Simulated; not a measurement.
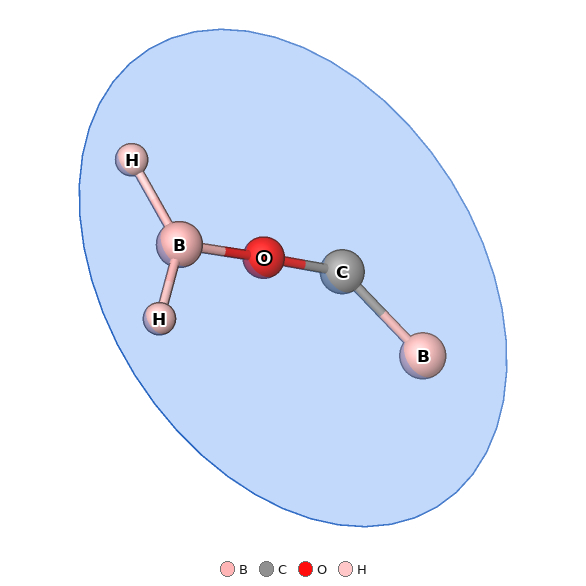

All proper rotation axes (lines) and mirror planes (discs) of the structure are drawn in. Depth is shown by fading: the farther an atom, the more it takes the colour of the background. The geometry was computed by an optimisation with PBE-D4/def2-SVP. No frequency run is at hand to confirm it as a minimum.

> Name the symmetry elements and the point group.

It has 1 mirror plane. Point group Cs. The group has 2 operations. The geometry is achiral, and symmetry allows a dipole moment.

Timing: the calculation behind this (6 atoms in its input) took 9 s of wall time on 2 threads of Intel Xeon Platinum 8259CL. The host was shared with other jobs. The program was a development build.
